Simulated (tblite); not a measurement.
## Geometry relaxation of C10H38F4Mg8O4Se11 (part 2 of 3)

The same run, continued: C10H38F4Mg8O4Se11; GFN1-xTB geometry optimisation, gas phase (tblite 0.8.0). 

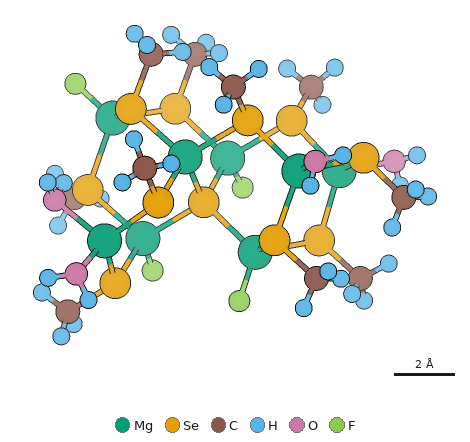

The geometry at step 5 of the log (ball-and-stick view, seen at a tilt).

### Trajectory as extended XYZ (Å, eV, eV/Å), 6 of the 24 frames kept, from step=0 to step=392
```
75
Properties=species:S:1:pos:R:3:forces:R:3 step=0 energy=-3377.92504
Mg   -2.8799    0.1179    1.0419   -0.4470  -0.4140   0.2240
Mg   -2.8880    2.5268   -2.3640    0.6430  -0.9630   0.8570
Mg   -0.7972   -1.0849   -2.3561   -0.3020  -0.7200   0.2210
Mg    1.2794    0.1241    1.0373   -0.6440  -0.0470   0.3540
Mg    3.3615   -3.4884    1.0469   -1.6160   0.5580  -1.1800
Mg   -0.8057   -1.0831    4.4415   -0.4110  -0.0480   0.5290
Mg   -0.8023   -3.4855    1.0402   -1.0140  -0.0140  -0.0030
Mg    1.2835    2.5269   -2.3556   -0.9450  -0.8110   0.5180
Se   -2.8821    0.1176    3.5936   -0.0610  -0.1270  -0.1310
Se   -2.8876    2.5234    0.1950    0.2070   0.0180  -0.4380
Se   -0.8045   -1.0838    0.1913    0.3770   0.1010  -0.2770
Se   -2.8873    0.1177   -3.2072   -0.1230   0.1460   0.1990
Se   -0.8058    3.7272   -3.2022    0.1270   0.3470   0.0560
Se    1.2823    0.1191   -3.2099    0.2750   0.1810   0.2620
Se    3.3603   -1.0775    0.1936    0.1290  -0.4880  -0.0090
Se    1.2782    0.1203    3.6003    0.2850  -0.2440  -0.2790
Se    1.2805    2.5261    0.1943   -0.1910   0.0150  -0.3290
Se    1.2790   -4.6929    0.1924    0.5030   0.2940  -0.0090
Se   -0.8030   -3.4854    3.5965    0.3320   0.1190  -0.2310
C    -0.7996    3.7274   -5.1645   -0.0170  -0.0800  -0.4720
H    -0.6169    2.7014   -5.5355   -0.1110   0.6240   0.0530
H    -0.0060    4.4051   -5.5372   -0.5050  -0.4400   0.2420
H    -1.7840    4.0830   -5.5304    0.6540  -0.2420   0.2250
C     2.8762    3.4439    0.8452    0.6490   0.3600   0.1130
H     2.9141    3.3946    1.9551   -0.0720  -0.0060  -0.8250
H     2.8422    4.5104    0.5337    0.0500  -0.7620   0.2330
H     3.7857    2.9666    0.4239   -0.4910   0.4000   0.3540
C     4.9622   -0.1581    0.8479    0.5570   0.1650   0.2440
H     5.2277    0.6623    0.1464   -0.2320  -0.6250   0.4940
H     5.8067   -0.8771    0.9118   -0.5370   0.5700  -0.0510
H     4.7653    0.2632    1.8520    0.2160  -0.1690  -0.5690
C    -2.8867    0.1210   -5.1670    0.2650   0.0460  -0.5310
H    -3.0736    1.1487   -5.5389    0.1050  -0.6540   0.1350
H    -3.6799   -0.5587   -5.5333    0.5000   0.4430   0.2530
H    -1.8986   -0.2304   -5.5403   -0.7780   0.2630   0.1860
C    -4.4846    3.4504    0.8438   -0.6520   0.1330   0.0460
H    -5.3871    3.0052    0.3711    0.5410   0.4260   0.4330
H    -4.4220    4.5273    0.5835   -0.0540  -0.7200   0.2190
H    -4.5509    3.3338    1.9485    0.0910   0.0970  -0.8720
C     1.2753    0.1231   -5.1660    0.3260  -0.1000  -0.6290
H     0.2950    0.4692   -5.5332    0.5350  -0.1840   0.0090
H     1.4737   -0.9149   -5.5333   -0.2230   0.9520   0.3540
H     2.0822    0.7978   -5.5406   -0.6940  -0.5400   0.2430
C     1.2827   -6.5379    0.8449    0.0790  -0.4460   0.4800
H     1.5459   -6.5475    1.9252   -0.1770  -0.1830  -0.7570
H     2.0187   -7.1307    0.2701   -0.4380   0.3170   0.3760
H     0.2725   -6.9766    0.7130    0.6770   0.3910   0.0430
C    -2.8851    1.9702    4.2496    0.2130   0.3620   0.0300
H    -2.4682    2.6367    3.4656   -0.2930  -0.2960   0.5980
H    -2.2589    2.0371    5.1640   -0.4600  -0.0040  -0.6380
H    -3.9247    2.2687    4.4874    0.6820  -0.1850  -0.1680
C     1.2867    1.9689    4.2470   -0.4000   0.4470   0.1300
H     2.3186    2.3560    4.2569   -0.5070  -0.1900   0.0140
H     0.8617    1.9946    5.2728    0.3520   0.0040  -0.7220
H     0.6568    2.5951    3.5806    0.4470  -0.2810   0.4870
C    -2.4032   -4.4082    4.2479   -0.4020  -0.2720   0.1500
H    -3.2936   -4.0036    3.7409    0.3280  -0.2570   0.3160
H    -2.4908   -4.2558    5.3424    0.0500  -0.1100  -0.7280
H    -2.3201   -5.4958    4.0299    0.0010   0.8220   0.1660
O     4.9619   -4.4092    0.3892    0.6480  -1.5720  -0.2170
H     5.2500   -5.1098    1.0246   -0.2530   0.6930  -0.9200
H     4.7974   -4.8453   -0.4823    0.2790   0.3780   1.0360
O     3.3642   -3.4865    3.0043    0.3750   0.9610   1.1810
H     4.1596   -3.0234    3.3610   -1.0360  -0.4570  -0.1510
H     2.5708   -3.0236    3.3619    0.7480  -0.4110  -0.0830
O    -4.4900    3.4500   -3.0091   -0.5260   0.8010  -1.5270
H    -4.2422    4.2331   -3.5644   -0.5400  -1.0620   0.6340
H    -5.0394    2.8473   -3.5573    0.4330   0.6750   0.4680
O     2.8764    3.4429   -3.0154    0.7150   0.5300  -1.2190
H     3.4345    2.8456   -3.5573   -0.4530   0.6840   0.3790
H     2.6388    4.2260   -3.5599    0.4090  -0.7970   0.4280
F    -2.3310   -4.3724    0.4228    0.8200   0.2110   0.3670
F    -4.4097   -0.7632    0.4244    0.6000   0.5910   0.1650
F    -0.8020   -1.0777    6.3156    0.1320   0.0080  -0.6840
F    -0.7977   -2.8454   -2.9841    0.2510   0.7890   0.1450
75
Properties=species:S:1:pos:R:3:forces:R:3 step=5 energy=-3379.51213
Mg   -2.9141    0.0719    1.0862    0.4810   0.1990   0.2290
Mg   -2.7927    2.3892   -2.2465    0.2680  -0.1570  -0.0010
Mg   -0.8429   -1.1588   -2.3122   -0.1040   0.4300   0.2130
Mg    1.1849    0.1217    1.0895   -0.0770   0.1050   0.0660
Mg    3.1402   -3.4045    0.8823   -0.0090   0.2220  -0.0720
Mg   -0.8674   -1.0914    4.4900   -0.1000  -0.0420  -0.4460
Mg   -0.9187   -3.4567    1.0558    0.3630   0.5270   0.2690
Mg    1.1435    2.4111   -2.2880   -0.3330  -0.1450   0.0010
Se   -2.8911    0.1057    3.5787   -0.0360  -0.1680  -0.0100
Se   -2.8781    2.5267    0.1595    0.1330  -0.1820   0.3090
Se   -0.7591   -1.0736    0.1512   -0.1170  -0.0480   0.0110
Se   -2.9017    0.1239   -3.1958   -0.0030  -0.2330   0.1320
Se   -0.7923    3.7816   -3.1987   -0.0540   0.1030   0.2010
Se    1.3181    0.1287   -3.1934   -0.0110  -0.2260   0.1420
Se    3.3806   -1.1178    0.1926   -0.2630   0.3330  -0.1750
Se    1.3124    0.1016    3.5741   -0.0430  -0.1470   0.0600
Se    1.2739    2.5343    0.1667   -0.1400  -0.1380   0.1340
Se    1.3115   -4.6814    0.1895   -0.6910  -0.1130  -0.2840
Se   -0.7804   -3.4761    3.5695    0.0200   0.1230  -0.0480
C    -0.7975    3.7177   -5.1526    0.0080   0.0010  -0.0810
H    -0.6211    2.7241   -5.5487    0.0270  -0.1460   0.0430
H    -0.0283    4.3828   -5.5252    0.1210   0.0660  -0.0040
H    -1.7545    4.0698   -5.5187   -0.1280   0.0200   0.0400
C     2.8770    3.4391    0.8274    0.0780   0.0370  -0.0220
H     2.9014    3.3868    1.9106   -0.1200  -0.0910   0.0520
H     2.8482    4.4832    0.5413   -0.0340   0.0950  -0.0920
H     3.7845    2.9895    0.4421    0.0910  -0.0650  -0.0880
C     4.9579   -0.1752    0.8581    0.1110  -0.0140   0.0550
H     5.2058    0.6234    0.1670   -0.1110  -0.0040  -0.1250
H     5.8001   -0.8506    0.9127    0.1380  -0.1180   0.0490
H     4.7833    0.2626    1.8342   -0.0660  -0.0180   0.1230
C    -2.8768    0.1309   -5.1513    0.0230   0.0190  -0.0990
H    -3.0681    1.1231   -5.5427   -0.0050   0.1650   0.0200
H    -3.6525   -0.5336   -5.5123   -0.1090  -0.0750   0.0800
H    -1.9277   -0.2198   -5.5398    0.1350  -0.0130   0.0540
C    -4.4797    3.4372    0.8186   -0.1090   0.0480  -0.0170
H    -5.3867    3.0283    0.3915   -0.0830  -0.0690  -0.1090
H    -4.4259    4.4951    0.5936    0.0650   0.1160  -0.1240
H    -4.5355    3.3324    1.8969    0.1490  -0.1310   0.0470
C     1.2773    0.1338   -5.1492    0.0270   0.0260  -0.1000
H     0.3240    0.4609   -5.5470   -0.1520   0.0900   0.0450
H     1.4616   -0.8723   -5.5084    0.0210  -0.1110   0.1190
H     2.0553    0.7792   -5.5388    0.1100   0.1200   0.0080
C     1.2999   -6.5181    0.8554    0.0630  -0.1020   0.0780
H     1.5433   -6.5756    1.9088    0.0610   0.0290   0.1370
H     2.0016   -7.1202    0.2925    0.1470  -0.0240  -0.0720
H     0.3082   -6.9342    0.7097   -0.0790   0.1770  -0.0600
C    -2.8735    1.9495    4.2301    0.0170   0.1130   0.0070
H    -2.4778    2.6393    3.4936    0.0940   0.0270  -0.1580
H    -2.2788    2.0344    5.1321    0.1190  -0.1340   0.0570
H    -3.8844    2.2534    4.4728   -0.1630  -0.0720  -0.0390
C     1.2752    1.9511    4.2304   -0.0060   0.0580  -0.0040
H     2.2857    2.3421    4.2570    0.1450  -0.0290  -0.0590
H     0.8778    1.9889    5.2393   -0.0690  -0.1680   0.0250
H     0.6716    2.5977    3.6009   -0.0790  -0.0240  -0.1080
C    -2.3910   -4.3882    4.2323   -0.0370  -0.0140  -0.0050
H    -3.2926   -4.0172    3.7576   -0.0250   0.0920  -0.0870
H    -2.4842   -4.2570    5.3052    0.1160   0.1340   0.0480
H    -2.3097   -5.4520    4.0349    0.1240  -0.0330  -0.1040
O     5.0161   -4.4388    0.3854   -0.0200  -0.1910  -0.0740
H     5.2678   -5.1386    0.9928    0.1030  -0.0550  -0.0350
H     4.8219   -4.8650   -0.4574    0.1330   0.0020   0.0970
O     3.3777   -3.4783    3.0566   -0.1040   0.1790   0.0940
H     4.1356   -3.0088    3.4106    0.0100   0.0160   0.1810
H     2.5952   -3.0295    3.4047    0.1140  -0.1190   0.1570
O    -4.5231    3.4835   -3.0379   -0.0560  -0.1170  -0.1870
H    -4.2854    4.2293   -3.5911   -0.1480   0.0590  -0.0960
H    -5.0526    2.8771   -3.5692   -0.0020   0.1900   0.0690
O     2.9275    3.4762   -3.0327    0.0560  -0.0050  -0.1690
H     3.4437    2.8771   -3.5805    0.0350   0.1270  -0.0050
H     2.6739    4.2212   -3.5840    0.1240   0.0130  -0.0300
F    -2.2330   -4.3638    0.4686   -0.2700  -0.3940  -0.0950
F    -4.3348   -0.6768    0.4402   -0.1750   0.0780  -0.1560
F    -0.7791   -1.0758    6.2289    0.0980   0.0150   0.1840
F    -0.7530   -2.7473   -2.9732    0.2010  -0.2220  -0.1950
75
Properties=species:S:1:pos:R:3:forces:R:3 step=42 energy=-3380.95262
Mg   -2.6950    0.3566    1.0486    0.0690  -0.0430  -0.0400
Mg   -2.6987    1.9371   -1.9089   -0.1090  -0.0400   0.0380
Mg   -0.7807   -1.1543   -2.2145    0.0650  -0.0680  -0.0170
Mg    1.0425    0.1575    1.0498    0.0950  -0.0600  -0.0040
Mg    2.6718   -3.0974    0.6345   -0.1820  -0.1540  -0.1630
Mg   -0.8453   -1.0993    4.3364    0.0380   0.0420   0.0970
Mg   -0.9326   -3.4657    1.1523    0.2120   0.1600   0.0010
Mg    0.8189    2.3778   -2.1683   -0.0380   0.0600  -0.0370
Se   -2.9738   -0.0518    3.4571   -0.0320   0.0110   0.0360
Se   -2.3466    2.7887    0.3858    0.0870   0.0900  -0.0130
Se   -0.8691   -1.1686    0.2154   -0.0290   0.1210   0.0340
Se   -2.9521   -0.2342   -3.0125   -0.0670   0.0920   0.0120
Se   -1.0511    3.7333   -3.0214    0.0090  -0.0980  -0.0200
Se    1.3909    0.1228   -2.9168   -0.0300  -0.0060  -0.0090
Se    3.2186   -0.8930   -0.1841    0.0030   0.1190   0.0270
Se    1.3373   -0.0566    3.4675    0.0230   0.0000   0.1220
Se    0.9355    2.5689    0.3242   -0.0180   0.0430  -0.0530
Se    0.9914   -4.5924   -0.2160   -0.0230   0.1360   0.0280
Se   -0.4618   -3.4191    3.5816    0.0800  -0.0470   0.0160
C    -0.8557    3.6125   -4.9658   -0.0040   0.0250  -0.0360
H    -0.6568    2.6003   -5.3155   -0.0180   0.0570   0.0880
H    -0.0367    4.2622   -5.2647   -0.0630  -0.0210  -0.0790
H    -1.7847    3.9613   -5.4086    0.0670   0.0130  -0.0270
C     2.7046    3.3229    0.6792    0.1060   0.0670   0.0150
H     2.8758    3.3169    1.7523    0.0130  -0.0040  -0.0300
H     2.7145    4.3490    0.3226    0.0170   0.0070   0.0330
H     3.5014    2.7716    0.1828   -0.0460  -0.0400   0.0210
C     4.8063   -0.3208    0.8078    0.1610   0.0180   0.1400
H     5.2536    0.5250    0.2924   -0.1180  -0.0080  -0.0520
H     5.5419   -1.1173    0.8555    0.0040  -0.0840  -0.0460
H     4.5588   -0.0230    1.8230   -0.0690   0.0410   0.0240
C    -2.8279    0.1486   -4.9209   -0.0030   0.0340  -0.1260
H    -2.9993    1.2061   -5.1038    0.0110   0.0130  -0.0110
H    -3.6085   -0.4237   -5.4123    0.0430  -0.0130  -0.0460
H    -1.8588   -0.1328   -5.3231   -0.0310  -0.0170  -0.0190
C    -4.2092    3.3359    0.6653   -0.1200   0.0850   0.0180
H    -4.9247    2.7283    0.1126    0.1170  -0.1040  -0.0060
H    -4.3048    4.3649    0.3334   -0.0230   0.0640   0.0490
H    -4.4428    3.2739    1.7249    0.0270   0.0340  -0.0160
C     1.2902    0.2054   -4.8725    0.0240   0.0030  -0.0770
H     0.3320    0.5849   -5.2232    0.0290  -0.0350   0.0690
H     1.4331   -0.8017   -5.2553    0.0070   0.0530   0.0130
H     2.0799    0.8518   -5.2481    0.0060  -0.0450   0.0060
C     1.3071   -6.2488    0.7599    0.0510  -0.0870   0.0800
H     1.5707   -6.0527    1.7944   -0.0180  -0.0240   0.0760
H     2.1143   -6.7994    0.2879   -0.0130  -0.0450  -0.0340
H     0.3917   -6.8321    0.7278    0.0450   0.0090  -0.0300
C    -2.7943    1.7857    4.1079   -0.0200   0.0670   0.0250
H    -2.3057    2.4372    3.3821   -0.0010  -0.0830  -0.0160
H    -2.2193    1.7985    5.0306   -0.0350  -0.0500  -0.0260
H    -3.7937    2.1641    4.3022    0.0220   0.0290   0.0260
C     1.2379    1.7786    4.1450    0.0100   0.0660   0.0240
H     2.2418    2.1954    4.1618   -0.0300   0.0180   0.0120
H     0.8396    1.7590    5.1564    0.0390  -0.0310  -0.0350
H     0.5972    2.4112    3.5302    0.0330  -0.0750  -0.0310
C    -2.1482   -4.2509    4.1408   -0.0510  -0.0430   0.0120
H    -2.9843   -3.8182    3.5948    0.0230  -0.0040   0.0180
H    -2.2942   -4.0995    5.2075    0.0370  -0.0050  -0.0360
H    -2.1052   -5.3148    3.9264    0.0460   0.0150   0.0200
O     4.7334   -4.6176    0.3031   -0.0150   0.0770   0.0140
H     5.2559   -4.9922    1.0136    0.0000  -0.0180   0.0590
H     5.0758   -5.0063   -0.5048   -0.0630   0.0240  -0.0190
O     2.9684   -3.1415    3.1482    0.0220   0.0310  -0.0420
H     3.7676   -2.9313    3.6368   -0.0500   0.0220   0.0070
H     2.2582   -3.1336    3.8047   -0.1660  -0.0480  -0.0570
O    -4.4944    3.3075   -3.2764    0.0190  -0.0360   0.0670
H    -4.5900    4.2138   -3.5745    0.0610  -0.0240   0.0340
H    -5.3493    2.8946   -3.4108   -0.0370  -0.0840   0.0260
O     2.8709    3.4870   -3.3270    0.0160  -0.0210   0.0380
H     3.6490    3.0124   -3.6302   -0.0790  -0.0170   0.0310
H     2.9916    4.3958   -3.6088   -0.0340   0.0150   0.0080
F    -2.2969   -4.5322    1.0434   -0.1540  -0.1090  -0.0220
F    -3.9173    0.4047   -0.3724    0.0240  -0.0250   0.0060
F    -0.6772   -0.9432    6.1110   -0.0240   0.0080  -0.2080
F    -0.2651   -2.7236   -2.8353    0.0500  -0.0560   0.0160
```

The GFN1-xTB geometry optimisation behind this (75 atoms in its input) took 38 s on 8 threads of Arm Neoverse V2, with a peak memory of 0.15 GiB. The host was shared, so the time is rough.
